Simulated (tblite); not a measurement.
## Geometry relaxation of C5H9NSeSi (part 1 of 4)

System: C5H9NSeSi.
Method: GFN2-xTB geometry optimisation, gas phase (tblite 0.8.0).

It belongs to a series of runs on one base structure; here: H on C replaced by vinyl.

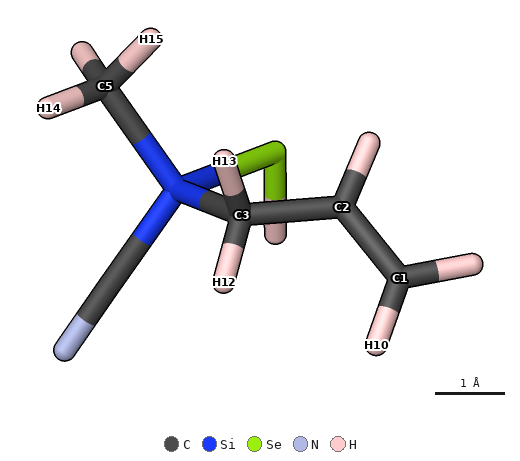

Figure 1. The structure as given in the input (stick view, seen at a tilt; atoms are numbered from 1 in the order of the input). Bond lengths as drawn: C–C 1.35 to 1.49 Å, C–H 1.06 to 1.13 Å, C–N 1.15 Å, C–Si 1.81 to 1.87 Å, H–Se 1.54 Å and Se–Si 2.28 Å.

**Results in brief**

| quantity | value |
| --- | --- |
| outcome | converged |
| total energy | −627.0810 eV |
| hardware | 1 CPU thread, shared host |
| wall time | 2.3 s |
| peak memory | 0.18 GiB |

**Input**
```
{"job": {"kind": "relax", "xc": "GFN2-xTB", "basis": "xTB"}, "charge": 0, "multiplicity": 1}
C      2.849400    -0.436900     0.053600
C      1.743200     0.158500    -0.438600
C      0.679400     0.699300     0.458500
Si    -0.951000    -0.144400     0.085000
C     -2.126000     1.191300    -0.484400
Se    -0.725800    -1.637500    -1.623000
C     -1.567200    -0.985200     1.565800
N     -1.938400    -1.504000     2.518300
H      3.559000    -0.796800    -0.692900
H      3.022500    -0.557600     1.120400
H      1.619800     0.242600    -1.489400
H      0.965700     0.629200     1.527200
H      0.566700     1.779400     0.200700
H     -2.410500     1.788300     0.390900
H     -1.507500     1.842200    -1.166800
H     -2.973600     0.788400    -1.029200
H     -0.812700    -3.044600    -1.006000
```

The first line tells a small driver script what to run in tblite; the rest is the geometry in Å.

Launched with:
```bash
OMP_NUM_THREADS=1 python <driver script> task.json out
```

**Log**
```
step      E/eV     max force
  0    -626.56054    2.683
  1    -626.68669    3.281
  2    -626.73953    3.570
  3    -626.81376    1.694
  4    -626.85389    0.458
  5    -626.87353    0.442
  6    -626.89689    0.571
  7    -626.90851    0.317
  8    -626.91389    0.182
  9    -626.91842    0.178
 10    -626.92430    0.248
 11    -626.93130    0.260
 12    -626.93861    0.220
 13    -626.94481    0.167
 14    -626.94980    0.156
 15    -626.95515    0.209
 16    -626.96106    0.217
 17    -626.96647    0.203
 18    -626.97134    0.173
 19    -626.97580    0.201
 20    -626.97967    0.166
 21    -626.98257    0.105
 22    -626.98445    0.084
 23    -626.98577    0.104
 24    -626.98702    0.107
 25    -626.98815    0.089
 26    -626.98895    0.061
 27    -626.98949    0.046
 28    -626.98996    0.065
 29    -626.99039    0.062
 30    -626.99068    0.036
 31    -626.99085    0.033
 32    -626.99101    0.041
 33    -626.99120    0.058
 34    -626.99140    0.052
 35    -626.99159    0.034
 36    -626.99174    0.029
 37    -626.99189    0.046
 38    -626.99207    0.059
 39    -626.99230    0.061
 40    -626.99258    0.056
 41    -626.99293    0.056
 42    -626.99332    0.064
 43    -626.99373    0.069
 44    -626.99413    0.065
 45    -626.99454    0.067
 46    -626.99500    0.074
 47    -626.99554    0.084
 48    -626.99617    0.089
 49    -626.99695    0.094
 50    -626.99777    0.093
 51    -626.99847    0.077
 52    -626.99892    0.052
 53    -626.99922    0.039
 54    -626.99946    0.038
 55    -626.99966    0.045
 56    -626.99980    0.044
 57    -627.00000    0.057
 58    -627.00022    0.053
 59    -627.00075    0.052
 60    -627.00100    0.044
 61    -627.00127    0.039
 62    -627.00145    0.037
 63    -627.00170    0.045
 64    -627.00196    0.048
 65    -627.00221    0.028
 66    -627.00240    0.028
 67    -627.00257    0.032
 68    -627.00275    0.044
 69    -627.00287    0.034
 70    -627.00295    0.022
 71    -627.00300    0.025
 72    -627.00308    0.024
 73    -627.00338    0.036
 74    -627.00355    0.031
 75    -627.00370    0.026
 76    -627.00379    0.023
 77    -627.00388    0.020
 78    -627.00398    0.022
 79    -627.00407    0.018
 80    -627.00412    0.019
 81    -627.00417    0.017
 82    -627.00423    0.020
 83    -627.00430    0.022
 84    -627.00437    0.020
 85    -627.00442    0.015
 86    -627.00447    0.015
 87    -627.00452    0.018
 88    -627.00461    0.026
 89    -627.00473    0.029
 90    -627.00484    0.028
 91    -627.00492    0.019
 92    -627.00497    0.017
 93    -627.00502    0.017
 94    -627.00506    0.012
 95    -627.00508    0.012
 96    -627.00510    0.013
 97    -627.00513    0.019
 98    -627.00519    0.029
 99    -627.00531    0.037
100    -627.00550    0.037
101    -627.00576    0.044
102    -627.00609    0.055
103    -627.00658    0.070
104    -627.00726    0.098
105    -626.99019    0.714
106    -627.00837    0.083
107    -627.00924    0.101
108    -627.01125    0.447
109    -627.01449    0.124
110    -627.01752    0.090
111    -627.00864    0.703
112    -627.02097    0.107
113    -627.02294    0.101
114    -627.01824    0.578
115    -627.02680    0.083
116    -627.02837    0.097
117    -627.02894    0.335
118    -627.03151    0.112
119    -627.03255    0.100
120    -627.03548    0.142
121    -627.03663    0.118
122    -627.03794    0.092
123    -627.04006    0.143
124    -627.04166    0.134
125    -627.04273    0.071
126    -627.04421    0.087
127    -627.04520    0.127
128    -627.04601    0.081
129    -627.04748    0.082
130    -627.04819    0.124
131    -627.04910    0.092
132    -627.05006    0.081
133    -627.05076    0.092
134    -627.05127    0.126
135    -627.05174    0.075
136    -627.05238    0.051
137    -627.05305    0.073
138    -627.05346    0.118
139    -627.05393    0.174
140    -627.05462    0.135
141    -627.05603    0.068
142    -627.05642    0.105
143    -627.05678    0.082
144    -627.05717    0.063
145    -627.05771    0.085
146    -627.05850    0.111
147    -627.05881    0.044
148    -627.05936    0.097
149    -627.05973    0.130
150    -627.06043    0.133
151    -627.06084    0.075
152    -627.06116    0.038
153    -627.06133    0.033
154    -627.06144    0.031
155    -627.06156    0.025
156    -627.06168    0.023
157    -627.06178    0.027
158    -627.06186    0.029
159    -627.06196    0.025
160    -627.06210    0.035
161    -627.06226    0.035
162    -627.06240    0.033
163    -627.06249    0.024
164    -627.06256    0.021
165    -627.06262    0.016
166    -627.06267    0.020
167    -627.06271    0.011
168    -627.06274    0.012
169    -627.06277    0.015
170    -627.06280    0.019
171    -627.06285    0.016
172    -627.06289    0.016
173    -627.06294    0.020
174    -627.06299    0.039
175    -627.06307    0.045
176    -627.06317    0.041
177    -627.06329    0.029
178    -627.06342    0.025
179    -627.06356    0.039
180    -627.06373    0.043
181    -627.06398    0.037
182    -627.06432    0.055
183    -627.06470    0.053
184    -627.06502    0.053
185    -627.06524    0.030
186    -627.06533    0.051
187    -627.06552    0.026
188    -627.06563    0.079
189    -627.06574    0.048
190    -627.06584    0.026
191    -627.06597    0.030
192    -627.06616    0.038
193    -627.06631    0.033
194    -627.06645    0.038
195    -627.06659    0.030
196    -627.06675    0.030
197    -627.06693    0.033
198    -627.06719    0.041
199    -627.06751    0.050
200    -627.06790    0.054
201    -627.06843    0.076
202    -627.06914    0.114
203    -627.06993    0.121
204    -627.07055    0.091
205    -627.07019    0.101
206    -627.07109    0.043
207    -627.07125    0.028
208    -627.07163    0.048
209    -627.07179    0.039
210    -627.07197    0.051
211    -627.07224    0.042
212    -627.07236    0.028
213    -627.07254    0.031
214    -627.07266    0.025
215    -627.07275    0.015
216    -627.07282    0.021
217    -627.07288    0.028
218    -627.07294    0.024
219    -627.07302    0.018
220    -627.07311    0.030
221    -627.07319    0.022
222    -627.07327    0.016
223    -627.07336    0.021
224    -627.07342    0.017
225    -627.07345    0.033
226    -627.07349    0.021
227    -627.07356    0.013
228    -627.07363    0.013
229    -627.07372    0.020
230    -627.07382    0.026
231    -627.07396    0.037
232    -627.07419    0.047
233    -627.07456    0.053
234    -627.07504    0.044
235    -627.07544    0.076
236    -627.07581    0.074
237    -627.07627    0.049
238    -627.07677    0.050
239    -627.07746    0.056
240    -627.07796    0.048
241    -627.07838    0.055
242    -627.07864    0.034
243    -627.07885    0.041
244    -627.07924    0.052
245    -627.07963    0.062
246    -627.08004    0.053
247    -627.08025    0.037
248    -627.08026    0.066
249    -627.08047    0.028
250    -627.08057    0.020
251    -627.08065    0.025
252    -627.08075    0.023
253    -627.08081    0.020
254    -627.08086    0.020
255    -627.08090    0.014
256    -627.08094    0.022
257    -627.08096    0.015
258    -627.08098    0.014
259    -627.08099    0.008
```

**Trajectory as extended XYZ (Å, eV, eV/Å), 48 of the 260 frames kept, from step=0 to step=259**
```
17
Properties=species:S:1:pos:R:3:forces:R:3 step=0 energy=-626.56054
C     2.8494   -0.4369    0.0536   -1.0510   0.5250  -1.1590
C     1.7432    0.1585   -0.4386    1.6250  -0.7400   2.0020
C     0.6794    0.6993    0.4585    0.7530   0.9850   0.0490
Si   -0.9510   -0.1444    0.0850    0.0660  -0.1520  -0.7510
C    -2.1260    1.1913   -0.4844    0.5490   0.9280  -0.4510
Se   -0.7258   -1.6375   -1.6230   -0.0600  -1.4190  -0.0620
C    -1.5672   -0.9852    1.5658   -0.5350  -0.7970   1.3320
N    -1.9384   -1.5040    2.5183    0.0340   0.0490  -0.1260
H     3.5590   -0.7968   -0.6929    0.0010  -0.0270   0.7160
H     3.0225   -0.5576    1.1204    0.0530   0.0040  -0.5320
H     1.6198    0.2426   -1.4894   -0.1880   0.1720  -0.5770
H     0.9657    0.6292    1.5272   -0.0390   0.0070  -0.6470
H     0.5667    1.7794    0.2007    0.0340  -0.5440   0.3570
H    -2.4105    1.7883    0.3909   -0.2530  -0.0930  -0.5470
H    -1.5075    1.8422   -1.1668   -0.9440  -0.4430   0.5130
H    -2.9736    0.7884   -1.0292   -0.0780   0.3190   0.1480
H    -0.8127   -3.0446   -1.0060    0.0320   1.2260  -0.2640
17
Properties=species:S:1:pos:R:3:forces:R:3 step=6 energy=-626.89689
C     2.8526   -0.4413    0.0289    0.4910  -0.2220   0.1880
C     1.7821    0.1711   -0.4123   -0.2800   0.1890  -0.1160
C     0.7048    0.7179    0.4501    0.0680   0.0560   0.1030
Si   -0.9428   -0.1757    0.0643   -0.0560  -0.0240  -0.0440
C    -2.1132    1.2022   -0.4958   -0.0760   0.1000  -0.0840
Se   -0.7279   -1.7203   -1.6629   -0.0020   0.2700  -0.1940
C    -1.5829   -1.0164    1.6043   -0.0210  -0.1260   0.0710
N    -1.9559   -1.5280    2.5582    0.0040   0.0160  -0.0420
H     3.5919   -0.8224   -0.6517    0.0900  -0.0910   0.0500
H     3.0389   -0.5621    1.0845    0.0550  -0.0240  -0.0370
H     1.6100    0.2597   -1.4748    0.0230   0.1120  -0.1340
H     0.9736    0.6320    1.5041    0.0250  -0.0270  -0.0570
H     0.5729    1.7813    0.2261   -0.0030  -0.0900   0.0590
H    -2.4435    1.7964    0.3516   -0.0410  -0.0030  -0.0470
H    -1.5669    1.8580   -1.1735   -0.1510  -0.0110  -0.0060
H    -2.9853    0.8265   -1.0173   -0.0810   0.0050  -0.0090
H    -0.8152   -2.9667   -0.9937   -0.0450  -0.1300   0.3000
17
Properties=species:S:1:pos:R:3:forces:R:3 step=11 energy=-626.93130
C     2.8850   -0.4453    0.0276   -0.2020   0.0650  -0.1350
C     1.8039    0.1733   -0.4205    0.1700  -0.0540   0.1040
C     0.7195    0.7080    0.4529   -0.0490  -0.0950  -0.0860
Si   -0.9549   -0.1689    0.0534    0.0510  -0.0060   0.0970
C    -2.1411    1.2094   -0.5090    0.0260  -0.0840   0.0460
Se   -0.7356   -1.7055   -1.6876   -0.0510  -0.1540   0.1960
C    -1.5822   -1.0445    1.6009    0.0430   0.1200  -0.1920
N    -1.9613   -1.5353    2.5629    0.0220  -0.0230  -0.0500
H     3.6285   -0.8537   -0.6356   -0.0070   0.0540   0.0020
H     3.0629   -0.5730    1.0832   -0.0080  -0.0060  -0.0090
H     1.6273    0.2951   -1.4865    0.1260  -0.0180   0.1190
H     0.9883    0.6188    1.5045    0.0160  -0.0870  -0.0080
H     0.5712    1.7699    0.2453    0.0570   0.0010  -0.0020
H    -2.4641    1.8019    0.3393   -0.0760   0.0360   0.0230
H    -1.6119    1.8681   -1.1914   -0.0430   0.0280  -0.0700
H    -3.0168    0.8293   -1.0208   -0.0750  -0.0340   0.0020
H    -0.8258   -2.9357   -0.9286    0.0000   0.2580  -0.0360
17
Properties=species:S:1:pos:R:3:forces:R:3 step=17 energy=-626.96647
C     2.9098   -0.4618    0.0261    0.0190   0.0420   0.0580
C     1.8410    0.1744   -0.4143    0.0310  -0.0920  -0.0830
C     0.7366    0.6792    0.4473    0.0900   0.0610  -0.0020
Si   -0.9540   -0.1371    0.0381   -0.0320   0.1430  -0.1410
C    -2.1850    1.2061   -0.5157   -0.0650   0.0680  -0.0180
Se   -0.7679   -1.6893   -1.6587    0.0010  -0.0690  -0.1000
C    -1.5786   -1.0352    1.5518   -0.0350   0.0250   0.1140
N    -1.9449   -1.5466    2.5079   -0.0100  -0.0570  -0.0130
H     3.6667   -0.8522   -0.6316   -0.0090   0.0770  -0.0310
H     3.0811   -0.5975    1.0795   -0.0120  -0.1110   0.0920
H     1.7111    0.3312   -1.4758   -0.0520  -0.0050  -0.1000
H     1.0050    0.5489    1.4939   -0.0510  -0.0210   0.0680
H     0.6042    1.7462    0.2674    0.0650   0.1040   0.0420
H    -2.5191    1.8104    0.3224    0.0180  -0.0030   0.0220
H    -1.6995    1.8689   -1.2285    0.0040   0.0060  -0.0030
H    -3.0687    0.8060   -1.0054    0.0370  -0.1100   0.0530
H    -0.8448   -2.8394   -0.8142   -0.0020  -0.0570   0.0430
17
Properties=species:S:1:pos:R:3:forces:R:3 step=22 energy=-626.98445
C     2.9252   -0.4664    0.0364    0.0220  -0.0120  -0.0210
C     1.8608    0.1659   -0.4195   -0.0480   0.0650   0.0220
C     0.7562    0.6803    0.4408   -0.0440   0.0000   0.0070
Si   -0.9513   -0.1006    0.0140    0.0010  -0.0160   0.0270
C    -2.2138    1.2162   -0.5208    0.0080  -0.0080  -0.0110
Se   -0.7872   -1.7033   -1.6601   -0.0050   0.0340   0.0610
C    -1.5803   -1.0031    1.5374    0.0360   0.0000  -0.0370
N    -1.9358   -1.5698    2.4666    0.0000   0.0230  -0.0390
H     3.6864   -0.8230   -0.6351    0.0560  -0.0240   0.0530
H     3.0802   -0.6418    1.0903   -0.0240  -0.0240  -0.0750
H     1.7470    0.3385   -1.4838   -0.0220  -0.0110   0.0380
H     0.9968    0.5036    1.4908   -0.0050   0.0470  -0.0420
H     0.6558    1.7592    0.2932    0.0630  -0.0290   0.0460
H    -2.5498    1.8183    0.3181    0.0340   0.0020  -0.0150
H    -1.7540    1.8757   -1.2532   -0.0760   0.0240  -0.0020
H    -3.0882    0.7635   -0.9792    0.0010  -0.0010  -0.0030
H    -0.8551   -2.8012   -0.7459    0.0050  -0.0700  -0.0100
17
Properties=species:S:1:pos:R:3:forces:R:3 step=28 energy=-626.98996
C     2.9300   -0.4694    0.0325   -0.0120  -0.0180  -0.0050
C     1.8660    0.1680   -0.4191    0.0130  -0.0020   0.0050
C     0.7608    0.6825    0.4415    0.0220   0.0040   0.0090
Si   -0.9487   -0.0832    0.0053    0.0350  -0.0050   0.0540
C    -2.2251    1.2186   -0.5262    0.0030   0.0080  -0.0070
Se   -0.7951   -1.7051   -1.6412    0.0100  -0.0570   0.0010
C    -1.5713   -0.9936    1.5240    0.0080   0.0120  -0.0300
N    -1.9339   -1.5729    2.4423   -0.0030   0.0040   0.0040
H     3.7076   -0.8174   -0.6250   -0.0150  -0.0100  -0.0130
H     3.0720   -0.6665    1.0824   -0.0110   0.0090   0.0180
H     1.7507    0.3440   -1.4817   -0.0020   0.0280   0.0030
H     0.9936    0.4963    1.4901    0.0180  -0.0100   0.0130
H     0.6885    1.7648    0.3133   -0.0110   0.0050  -0.0110
H    -2.5525    1.8209    0.3147   -0.0160   0.0060   0.0190
H    -1.7959    1.8862   -1.2675   -0.0070   0.0140  -0.0390
H    -3.0972    0.7474   -0.9684   -0.0380   0.0060   0.0070
H    -0.8568   -2.8084   -0.7269    0.0060   0.0050  -0.0300
17
Properties=species:S:1:pos:R:3:forces:R:3 step=33 energy=-626.99120
C     2.9292   -0.4747    0.0316   -0.0070   0.0130   0.0050
C     1.8693    0.1705   -0.4182    0.0060  -0.0030  -0.0040
C     0.7667    0.6844    0.4453   -0.0040   0.0010  -0.0020
Si   -0.9435   -0.0780    0.0068   -0.0200   0.0010  -0.0540
C    -2.2278    1.2205   -0.5288   -0.0080  -0.0080   0.0070
Se   -0.7926   -1.7125   -1.6377    0.0160   0.0190   0.0010
C    -1.5687   -0.9922    1.5190   -0.0090   0.0020   0.0190
N    -1.9342   -1.5709    2.4367   -0.0020   0.0000   0.0000
H     3.7078   -0.8217   -0.6254   -0.0210  -0.0160  -0.0030
H     3.0670   -0.6697    1.0828    0.0020  -0.0120   0.0010
H     1.7514    0.3536   -1.4791    0.0130   0.0150  -0.0040
H     1.0001    0.4943    1.4933    0.0120   0.0060   0.0060
H     0.6931    1.7663    0.3159   -0.0020   0.0130   0.0090
H    -2.5544    1.8216    0.3147    0.0140   0.0060  -0.0110
H    -1.8097    1.8890   -1.2775   -0.0040  -0.0170   0.0100
H    -3.1050    0.7475   -0.9619    0.0100  -0.0070   0.0160
H    -0.8555   -2.8160   -0.7274    0.0020  -0.0130   0.0040
17
Properties=species:S:1:pos:R:3:forces:R:3 step=39 energy=-626.99230
C     2.9249   -0.4778    0.0324   -0.0050  -0.0260  -0.0080
C     1.8708    0.1766   -0.4177    0.0000   0.0300   0.0070
C     0.7688    0.6899    0.4472    0.0010   0.0080  -0.0040
Si   -0.9409   -0.0770   -0.0005    0.0130   0.0300   0.0510
C    -2.2315    1.2184   -0.5284    0.0040   0.0010  -0.0050
Se   -0.7785   -1.7168   -1.6349    0.0160   0.0050  -0.0240
C    -1.5694   -0.9848    1.5161    0.0030  -0.0100  -0.0060
N    -1.9354   -1.5672    2.4311   -0.0020   0.0110   0.0010
H     3.6955   -0.8357   -0.6278    0.0080   0.0020   0.0020
H     3.0616   -0.6803    1.0828   -0.0140  -0.0090  -0.0170
H     1.7608    0.3712   -1.4778    0.0020  -0.0060   0.0110
H     1.0080    0.4960    1.4943   -0.0330   0.0010  -0.0200
H     0.6955    1.7732    0.3240   -0.0100  -0.0120  -0.0010
H    -2.5480    1.8278    0.3129    0.0120  -0.0120   0.0050
H    -1.8243    1.8829   -1.2858    0.0060  -0.0170  -0.0130
H    -3.1130    0.7411   -0.9473   -0.0020  -0.0060   0.0110
H    -0.8520   -2.8255   -0.7306    0.0000   0.0090   0.0100
```

Hardware used: one thread of Arm Neoverse V1. The machine was shared with other jobs.
